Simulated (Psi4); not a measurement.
Run report: GaH2O2F, property calculation

System: GaH2O2F, SMILES [OH][Ga]([OH])[F].
Method: PBE/pcseg-3, RKS (Psi4 1.11).

The geometry comes from this level: PBE0-D4/def2-TZVP.

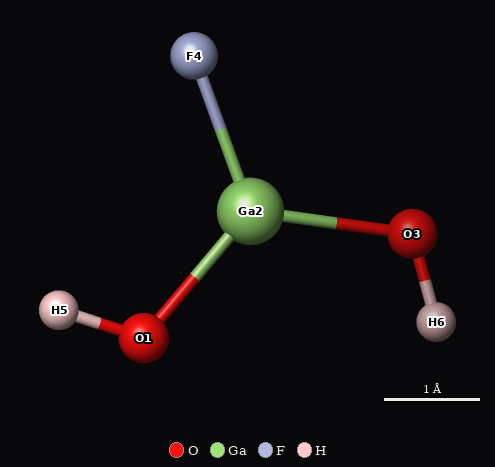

Figure 1. The structure (ball-and-stick view, seen at a tilt; atoms are numbered from 1 in the order of the input). Sticks mark near contacts.

Input (input.in)
```
memory 1600 MB

molecule m {
  O     -0.56162660     2.55301999    -1.08621458
  Ga    -0.12887932    -0.64704223    -0.22223179
  O      1.50119843    -1.59171631     2.52335129
  F     -1.36551610    -3.00239687    -2.16335847
  H     -1.49061597     2.75711042    -2.63201055
  H      2.12443011    -0.18972850     3.49315874
  units au
  symmetry c1
}

set basis pcseg-3
set puream true
set scf_type df
set dft_radial_points 99
set dft_spherical_points 590
set df_basis_scf def2-universal-jkfit

result, w = energy("pbe", return_wfn=True)
oeprop(w, "DIPOLE", "QUADRUPOLE", "MULLIKEN_CHARGES", "LOWDIN_CHARGES", title="PBE")
print_variables()
```

Machine: 1 thread of Intel Xeon (Sapphire Rapids), 16 GiB of memory available, shared host.

Command:
```bash
psi4 -n 1 input.in input.out
```

Output
```
Psi4 1.11 release

   => Loading Basis Set <=

    Name: PCSEG-3
    Role: ORBITAL
    Keyword: BASIS

         ---------------------------------------------------------
                                   SCF
                              RKS Reference
                        1 Threads,   1525 MiB Core
         ---------------------------------------------------------

  ==> Geometry <==

    Molecular point group: c1
    Full point group: C1

    Geometry (in Bohr), charge = 0, multiplicity = 1:

       Center              X                  Y                   Z               Mass
    ------------   -----------------  -----------------  -----------------  -----------------
         O           -0.404498354585     3.239277959887    -0.819149956110    15.994914619570
         GA           0.028248925415     0.039215739887     0.044832833890    68.925573500000
         O            1.658326675415    -0.905458340113     2.790415913890    15.994914619570
         F           -1.208387854585    -2.316138900113    -1.896293846110    18.998403162730
         H           -1.333487724585     3.443368389887    -2.364945926110     1.007825032230
         H            2.281558355415     0.496529469887     3.760223363890     1.007825032230

  Running in c1 symmetry.

  Rotational constants: A =      0.20421  B =      0.19710  C =      0.10030 [cm^-1]
  Rotational constants: A =   6122.05307  B =   5908.83362  C =   3006.77701 [MHz]
  Nuclear repulsion =  297.914371546032044

  Charge       = 0
  Multiplicity = 1
  Electrons    = 58
  Nalpha       = 29
  Nbeta        = 29

  ==> Algorithm <==

  SCF Algorithm Type is DF.
  DIIS enabled.
  MOM disabled.
  Fractional occupation disabled.
  Guess Type is SAD.
  Energy threshold   = 1.00e-06
  Density threshold  = 1.00e-06
  Integral threshold = 1.00e-12

  ==> Primary Basis <==

  Basis Set: PCSEG-3
    Blend: PCSEG-3
    Number of shells: 90
    Number of basis functions: 314
    Number of Cartesian functions: 388
    Spherical Harmonics?: true
    Max angular momentum: 4

  ==> DFT Potential <==

   => LibXC <=

    Version 7.1.2

   => Composite Functional: PBE <=

    PBE GGA Exchange-Correlation Functional

    Deriv               =              1
    GGA                 =           TRUE
    Meta                =          FALSE

    Exchange Hybrid     =          FALSE
    MP2 Hybrid          =          FALSE

   => Exchange Functionals <=

    1.0000     XC_GGA_X_PBE

   => Correlation Functionals <=

    1.0000     XC_GGA_C_PBE

   => LibXC Density Thresholds  <==

    XC_GGA_C_PBE:  1.00E-12
    XC_GGA_X_PBE:  1.00E-15

   => Molecular Quadrature <=

    Radial Scheme          =       TREUTLER
    Pruning Scheme         =           NONE
    Nuclear Scheme         =       TREUTLER

    Blocking Scheme        =         OCTREE
    BS radius alpha        =              1
    Pruning alpha          =              1
    Radial Points          =             99
    Spherical Points       =            590
    Total Points           =         338444
    Total Blocks           =           2473
    Max Points             =            256
    Max Functions          =            287
    Weights Tolerance      =       1.00E-15

   => Loading Basis Set <=

    Name: DEF2-UNIVERSAL-JKFIT
    Role: JKFIT
    Keyword: DF_BASIS_SCF

  ==> Integral Setup <==

  DFHelper Memory: AOs need 0.385 GiB; user supplied 0.385 GiB.
  SCF_SUBTYPE=INCORE selected. In-core MEM_DF algorithm will be used.
  Using in-core AOs.

  ==> MemDFJK: Density-Fitted J/K Matrices <==

    J tasked:                   Yes
    K tasked:                    No
    wK tasked:                   No
    Memory [MiB]:               394
    Algorithm:                 Core
    Schwarz Cutoff:           1E-12
    Mask sparsity (%):       8.5561
    Fitting Condition:        1E-10

   => Auxiliary Basis Set <=

  Basis Set: DEF2-UNIVERSAL-JKFIT
    Blend: DEF2-UNIVERSAL-JKFIT
    Number of shells: 147
    Number of basis functions: 533
    Number of Cartesian functions: 690
    Spherical Harmonics?: true
    Max angular momentum: 5

  Cached 33.4% of DFT collocation blocks in 0.646 [GiB].

  Minimum eigenvalue in the overlap matrix is 1.4428344781E-04.
  Reciprocal condition number of the overlap matrix is 2.0014536866E-05.
    Using symmetric orthogonalization.

  ==> Pre-Iterations <==

  SCF Guess: Superposition of Atomic Densities via on-the-fly atomic UHF (no occupation information).

   -------------------------
    Irrep   Nso     Nmo
   -------------------------
     A        314     314
   -------------------------
    Total     314     314
   -------------------------

  ==> Iterations <==

                           Total Energy        Delta E     RMS |[F,P]|

   @DF-RKS iter SAD: -2172.77299716958805   -2.17277e+03   0.00000e+00
   @DF-RKS iter   1: -2174.10264211766116   -1.32964e+00   9.86524e-03 DIIS/ADIIS
   @DF-RKS iter   2: -2118.39505960667020    5.57076e+01   3.21301e-02 DIIS/ADIIS
   @DF-RKS iter   3: -2175.19898465634151   -5.68039e+01   4.64013e-03 DIIS/ADIIS
   @DF-RKS iter   4: -2175.17985904101852    1.91256e-02   5.23127e-03 DIIS/ADIIS
   @DF-RKS iter   5: -2176.05506464265090   -8.75206e-01   1.17584e-03 DIIS/ADIIS
   @DF-RKS iter   6: -2176.07427453799437   -1.92099e-02   9.90524e-04 DIIS/ADIIS
   @DF-RKS iter   7: -2176.10252014835532   -2.82456e-02   2.19217e-04 DIIS/ADIIS
   @DF-RKS iter   8: -2176.10407191608647   -1.55177e-03   4.28110e-05 DIIS
   @DF-RKS iter   9: -2176.10409812056423   -2.62045e-05   3.30378e-05 DIIS
   @DF-RKS iter  10: -2176.10413772177299   -3.96012e-05   3.20117e-06 DIIS
   @DF-RKS iter  11: -2176.10413807190707   -3.50134e-07   5.11444e-07 DIIS
  Energy and wave function converged.

  ==> Post-Iterations <==

   Electrons on quadrature grid:
      Ntotal   =   57.9999993735 ; deviation = -6.265e-07

    Orbital Energies [Eh]
    ---------------------

    Doubly Occupied:

       1A   -370.847688     2A    -45.277515     3A    -40.116492
       4A    -40.110800     5A    -40.110271     6A    -24.224960
       7A    -18.771247     8A    -18.770118     9A     -5.289097
      10A     -3.623279    11A     -3.611568    12A     -3.609941
      13A     -1.045846    14A     -0.926018    15A     -0.918769
      16A     -0.756161    17A     -0.755080    18A     -0.755002
      19A     -0.745430    20A     -0.743229    21A     -0.480733
      22A     -0.447717    23A     -0.395209    24A     -0.346283
      25A     -0.341769    26A     -0.328367    27A     -0.305917
      28A     -0.301179    29A     -0.283860

    Virtual:

      30A     -0.090912    31A     -0.035707    32A     -0.011000
      33A      0.002523    34A      0.036036    35A      0.057976
      36A      0.063423    37A      0.109168    38A      0.119108
      39A      0.133942    40A      0.136717    41A      0.143377
      42A      0.149118    43A      0.159236    44A      0.194003
      45A      0.203649    46A      0.207571    47A      0.215275
      48A      0.215598    49A      0.240890    50A      0.262682
      51A      0.280526    52A      0.286964    53A      0.297492
      54A      0.336498    55A      0.345909    56A      0.407467
      57A      0.416482    58A      0.433350    59A      0.442269
      60A      0.444420    61A      0.504539    62A      0.531551
      63A      0.533715    64A      0.543200    65A      0.547002
      66A      0.582294    67A      0.605905    68A      0.616836
      69A      0.684285    70A      0.710724    71A      0.736887
      72A      0.755260    73A      0.768794    74A      0.777915
      75A      0.785308    76A      0.829570    77A      0.844710
      78A      0.849312    79A      0.864217    80A      0.867759
      81A      0.871875    82A      0.907788    83A      0.908781
      84A      0.915174    85A      0.944334    86A      0.982548
      87A      1.054769    88A      1.059692    89A      1.078809
      90A      1.105959    91A      1.112625    92A      1.118086
      93A      1.146239    94A      1.167466    95A      1.223594
      96A      1.268302    97A      1.282014    98A      1.310737
      99A      1.353385   100A      1.378036   101A      1.380788
     102A      1.420908   103A      1.484277   104A      1.510018
     105A      1.516924   106A      1.545835   107A      1.567692
     108A      1.613057   109A      1.687322   110A      1.709259
     111A      1.714089   112A      1.719730   113A      1.785702
     114A      1.841042   115A      1.852748   116A      1.868199
     117A      1.877355   118A      1.910524   119A      1.932472
     120A      2.004441   121A      2.021822   122A      2.073928
     123A      2.090913   124A      2.172827   125A      2.196717
     126A      2.224403   127A      2.241806   128A      2.274948
     129A      2.288992   130A      2.309760   131A      2.311438
     132A      2.358442   133A      2.368840   134A      2.422295
     135A      2.480052   136A      2.533904   137A      2.568686
     138A      2.610593   139A      2.621957   140A      2.664644
     141A      2.672041   142A      2.851402   143A      2.862360
     144A      2.871669   145A      2.899703   146A      2.926214
     147A      2.937022   148A      2.958268   149A      2.998636
     150A      3.043163   151A      3.112303   152A      3.121815
     153A      3.155286   154A      3.189440   155A      3.237448
     156A      3.285030   157A      3.317689   158A      3.327398
     159A      3.373068   160A      3.386855   161A      3.425857
     162A      3.479472   163A      3.492460   164A      3.493193
     165A      3.496239   166A      3.556502   167A      3.562588
     168A      3.665239   169A      3.677749   170A      3.710976
     171A      3.751887   172A      3.789403   173A      3.852576
     174A      3.912466   175A      3.913665   176A      3.943017
     177A      3.983481   178A      4.046645   179A      4.073932
     180A      4.108554   181A      4.149863   182A      4.175730
     183A      4.185156   184A      4.200004   185A      4.260342
     186A      4.312397   187A      4.372172   188A      4.437041
     189A      4.504411   190A      4.533234   191A      4.571497
     192A      4.793869   193A      4.878293   194A      4.909996
     195A      4.920730   196A      4.965286   197A      5.065085
     198A      5.189506   199A      5.219095   200A      5.412081
     201A      6.271759   202A      6.288894   203A      6.724716
     204A      6.736754   205A      6.752619   206A      6.769596
     207A      6.842245   208A      6.871781   209A      6.887123
     210A      6.970894   211A      7.049239   212A      7.076185
     213A      7.102794   214A      7.155828   215A      7.264310
     216A      7.299854   217A      7.351263   218A      7.357812
     219A      7.461758   220A      7.483556   221A      7.520125
     222A      7.524083   223A      7.548610   224A      7.577762
     225A      7.630029   226A      7.645093   227A      7.673479
     228A      7.699658   229A      8.034546   230A      8.048148
     231A      8.088655   232A      8.113648   233A      8.125066
     234A      8.126171   235A      8.133432   236A      8.137499
     237A      8.185651   238A      8.190712   239A      8.206563
     240A      8.224755   241A      8.254840   242A      8.357059
     243A      8.358746   244A      8.419877   245A      8.488912
     246A      8.531114   247A      8.559411   248A      8.688271
     249A      8.900105   250A      9.312619   251A      9.313536
     252A      9.329386   253A      9.342489   254A      9.523227
     255A      9.528127   256A      9.537388   257A      9.620941
     258A      9.637587   259A      9.647243   260A      9.684031
     261A      9.698219   262A      9.782324   263A      9.800099
     264A      9.851759   265A      9.899805   266A      9.939859
     267A      9.982017   268A     10.014169   269A     10.084447
     270A     10.165523   271A     10.238925   272A     10.486715
     273A     10.538346   274A     10.863687   275A     10.865293
     276A     10.874665   277A     10.882398   278A     11.282492
     279A     11.286273   280A     11.452353   281A     11.476439
     282A     11.602883   283A     11.696166   284A     11.799473
     285A     11.963215   286A     12.095492   287A     12.691970
     288A     12.693353   289A     12.793897   290A     12.812669
     291A     19.389347   292A     19.396712   293A     19.498318
     294A     19.513348   295A     19.558796   296A     19.583873
     297A     21.857034   298A     21.876829   299A     21.899980
     300A     21.943974   301A     22.114048   302A     22.125520
     303A     22.255528   304A     22.295877   305A     22.688411
     306A     22.783752   307A     26.617391   308A     26.649884
     309A     26.711285   310A     26.810907   311A     26.858566
     312A     43.715602   313A     43.792085   314A     55.199134

    Final Occupation by Irrep:
              A
    DOCC [    29 ]
    NA   [    29 ]
    NB   [    29 ]

  @DF-RKS Final Energy: -2176.10413807190707

   => Energetics <=

    Nuclear Repulsion Energy =            297.9143715460320436
    One-Electron Energy =               -3627.1082304214601209
    Two-Electron Energy =                1256.1205235037455168
    DFT Exchange-Correlation Energy =    -103.0308027002243705
    Empirical Dispersion Energy =           0.0000000000000000
    VV10 Nonlocal Energy =                  0.0000000000000000
    Total Energy =                      -2176.1041380719070730

Computation Completed

Properties will be evaluated at   0.000000,   0.000000,   0.000000 [a0]

Properties computed using the SCF density matrix

 Multipole Moments:

 ------------------------------------------------------------------------------------
     Multipole            Electronic (a.u.)      Nuclear  (a.u.)        Total (a.u.)
 ------------------------------------------------------------------------------------

 L = 1.  Multiply by 2.5417464519 to convert [e a0] to [Debye]
 Dipole X            :         -0.9122256            0.9789232            0.0666976
 Dipole Y            :         -2.2524137            2.9808927            0.7284790
 Dipole Z            :         -1.4105810            1.4885783            0.0779973
 Magnitude           :                                                    0.7356723

 ------------------------------------------------------------------------------------

	total time  =         43 seconds =       0.72 minutes

Properties will be evaluated at   0.000000,   0.000000,   0.000000 [a0]

Properties computed using the PBE density matrix

 Multipole Moments:

 ------------------------------------------------------------------------------------
     Multipole            Electronic (a.u.)      Nuclear  (a.u.)        Total (a.u.)
 ------------------------------------------------------------------------------------

 L = 1.  Multiply by 2.5417464519 to convert [e a0] to [Debye]
 Dipole X            :         -0.9122256            0.9789232            0.0666976
 Dipole Y            :         -2.2524137            2.9808927            0.7284790
 Dipole Z            :         -1.4105810            1.4885783            0.0779973
 Magnitude           :                                                    0.7356723

 L = 2.  Multiply by 1.3450342976 to convert [e a0^2] to [Debye ang]
 Quadrupole XX       :        -66.0501512           43.4595772          -22.5905739
 Quadrupole XY       :          0.2229313           -0.7299662           -0.5070349
 Quadrupole XZ       :        -71.9072284           72.0653100            0.1580815
 Quadrupole YY       :       -178.8259085          150.9337082          -27.8922003
 Quadrupole YZ       :          7.5376128           -8.1335742           -0.5959614
 Quadrupole ZZ       :       -142.2023137          119.8173526          -22.3849611
 Traceless XX        :         62.9759733          -61.2773021            1.6986712
 Traceless YY        :        -49.7997840           46.1968289           -3.6029552
 Traceless ZZ        :        -13.1761893           15.0804733            1.9042840

 ------------------------------------------------------------------------------------
  Mulliken Charges: (a.u.)
   Center  Symbol    Alpha    Beta     Spin     Total
       1     O     4.29206  4.29206  0.00000 -0.58411
       2    GA    15.00445 15.00445  0.00000  0.99110
       3     O     4.29202  4.29202  0.00000 -0.58404
       4     F     4.71683  4.71683  0.00000 -0.43367
       5     H     0.34777  0.34777  0.00000  0.30446
       6     H     0.34687  0.34687  0.00000  0.30626

   Total alpha = 29.00000, Total beta = 29.00000, Total charge = -0.00000

  Lowdin Charges: (a.u.)
   Center  Symbol    Alpha    Beta     Spin     Total
       1     O     3.79514  3.79514  0.00000  0.40973
       2    GA    15.42927 15.42927  0.00000  0.14145
       3     O     3.78965  3.78965  0.00000  0.42071
       4     F     4.52355  4.52355  0.00000 -0.04709
       5     H     0.73179  0.73179  0.00000 -0.46359
       6     H     0.73060  0.73060  0.00000 -0.46121

  Total alpha = 29.00000, Total beta = 29.00000, Total charge = -0.00000

  Variable Map:
  ----------------------------------------------------------------------------
  "CURRENT ENERGY"              =>   -2176.104138071907
  "CURRENT REFERENCE ENERGY"    =>   -2176.104138071907
  "DD SOLVATION ENERGY"         =>       0.000000000000
  "DFT FUNCTIONAL TOTAL ENERGY" =>   -2176.104138071907
  "DFT TOTAL ENERGY"            =>   -2176.104138071907
  "DFT VV10 ENERGY"             =>       0.000000000000
  "DFT XC ENERGY"               =>    -103.030802700224
  "GRID ELECTRONS ALPHA"        =>      28.999999686733
  "GRID ELECTRONS BETA"         =>      28.999999686733
  "GRID ELECTRONS TOTAL"        =>      57.999999373467
  "NUCLEAR REPULSION ENERGY"    =>     297.914371546032
  "ONE-ELECTRON ENERGY"         =>   -3627.108230421460
  "PCM POLARIZATION ENERGY"     =>       0.000000000000
  "PE ENERGY"                   =>       0.000000000000
  "SCF ITERATION ENERGY"        =>   -2176.104138071907
  "SCF ITERATIONS"              =>      11.000000000000
  "SCF TOTAL ENERGY"            =>   -2176.104138071907
  "TWO-ELECTRON ENERGY"         =>    1256.120523503746
  "XC GRID RADIAL POINTS"       =>      99.000000000000
  "XC GRID SPHERICAL POINTS"    =>     590.000000000000
  "XC GRID TOTAL POINTS"        =>  338444.000000000000

  Array Variable Map:
  ----------------------------------------------------------------------------
  "CURRENT DIPOLE"              =>       0.066697584746 ... 0.077997299977 1 by 3
  "PBE DIPOLE"                  =>       0.066697584746 ... 0.077997299977 1 by 3
  "PBE QUADRUPOLE"              =>     -22.590573943477 ... -22.384961132386 1 by 6
  "SCF DIPOLE"                  =>       0.066697584746 ... 0.077997299977 1 by 3
  "SCF TOTAL ENERGIES"          =>   -2172.772997169588 ... -2176.104138071907 1 by 12

    Psi4 run time: 0:00:42.58
```

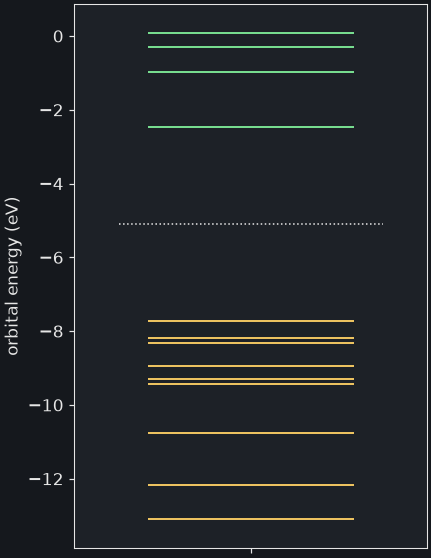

Figure 2. Orbital energies near the frontier; the dotted line parts filled from empty levels, and levels within 0.02 eV of each other stand side by side. Highest filled −7.72 eV, lowest empty −2.47 eV, 5.25 eV apart.

Results in brief

```tsv
quantity	value
outcome	converged
total energy	−2176.104138 hartree
basis functions	314
HOMO	−7.72 eV
LUMO	−2.47 eV
dipole moment	1.87 D
wall time	44 s
peak memory	1.3 GiB
```
